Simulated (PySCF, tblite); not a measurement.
**C6H11N3: geometry, infrared bands and NMR shifts**

Aim: predict the infrared bands and NMR shifts of C6H11N3 (`CC(C)c1cnn(C)n1`).

The runs use tblite 0.8.0 and PySCF 2.14.0, with density-fitted response routines of our own; the level of theory stands in each step. All values are computed, except where a source is named. Atoms count from 0, in the outputs and in this text.

## 1. The molecule as given

20 atoms, charge 0, multiplicity 1; geometry from: force field or distance geometry start.

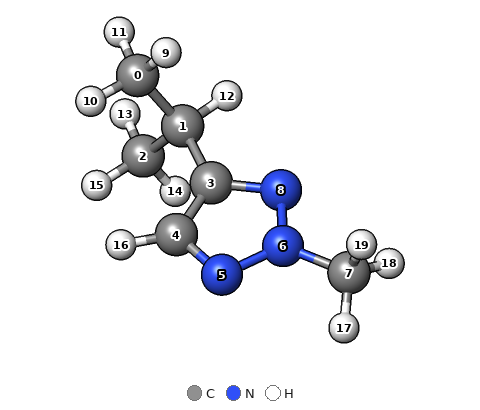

The starting geometry (carbon grey, nitrogen blue, hydrogen white), atoms numbered.

## 2. Relaxing the molecule with GFN2-xTB

The job: settings as JSON, then the geometry in Å.

```
{"job": {"kind": "relax", "xc": "GFN2-xTB", "basis": "xTB"}, "charge": 0, "multiplicity": 1}
C     -2.224000    -0.803200    -0.726500
C     -1.240200    -0.532000     0.394500
C     -1.844300     0.378200     1.463700
C      0.053500     0.021800    -0.125900
C      0.305100     1.214800    -0.803100
N      1.601900     1.319200    -1.098200
N      2.088000     0.186000    -0.560000
C      3.491600    -0.149500    -0.646400
N      1.214400    -0.652900     0.038200
H     -1.810300    -1.479200    -1.469200
H     -2.518400     0.123800    -1.240800
H     -3.150300    -1.265000    -0.335000
H     -1.034900    -1.498900     0.899900
H     -2.758200    -0.064900     1.875700
H     -1.157200     0.563700     2.287900
H     -2.122800     1.359400     1.052600
H     -0.378100     1.999300    -1.109200
H      4.072000     0.761200    -0.675700
H      3.767400    -0.745000     0.228000
H      3.639700    -0.726200    -1.562100
```

Command:

```console
$ OMP_NUM_THREADS=1 python probes_run.py task.json out
```

This one command runs all jobs of the session in turn.

**Question.** This job is followed by: GFN2-xTB harmonic vibrations, gas phase; GIAO PBE0/pcSseg-1 NMR shielding, non-relativistic, gas phase. Predict these results of the whole session: strongest single infrared mode (GFN2-xTB); zero-point energy (GFN2-xTB); 13C shifts against TMS (PBE0/pcSseg-1, means over atoms taken as alike); 1H shifts against TMS (PBE0/pcSseg-1, means over atoms taken as alike); 15N shifts against NH3 (PBE0/pcSseg-1).

As calculated:

```
                                                               quantity                               value
                              strongest single infrared mode (GFN2-xTB)                3033 cm⁻¹, 91 km/mol
                                           zero-point energy (GFN2-xTB)                      105.5 kcal/mol
13C shifts against TMS (PBE0/pcSseg-1, means over atoms taken as alike)  160.5, 134.5, 41.2, 30.3, 26.7 ppm
 1H shifts against TMS (PBE0/pcSseg-1, means over atoms taken as alike)          7.50, 4.17, 3.12, 1.28 ppm
                                 15N shifts against NH3 (PBE0/pcSseg-1)             370.1, 357.7, 262.8 ppm
```

Over 28 steps the energy fell by 0.208 eV; of the close pairs, N6–N8 changed most, 1.351 to 1.312 Å. The lowest mode is imaginary (44i cm⁻¹), so the xTB geometry is not a minimum. GFN2-xTB is a fitted tight-binding method: band positions and strengths are rough. Its intensities can rank the bands wrongly. At PBE0/pcSseg-1: The widest tensor belongs to N5: span 493 ppm, with a paramagnetic part of -430 ppm. NICS(1)zz of -32 ppm above the planar ring from C3 marks a diatropic (aromatic) ring current.

Wall times with 20 atoms in the input: PBE0/pcSseg-1 NMR shielding in PySCF, 40 s, on one thread of Intel Xeon Platinum 8488C. Time covers all that its run computed. The hosts were shared with other jobs.
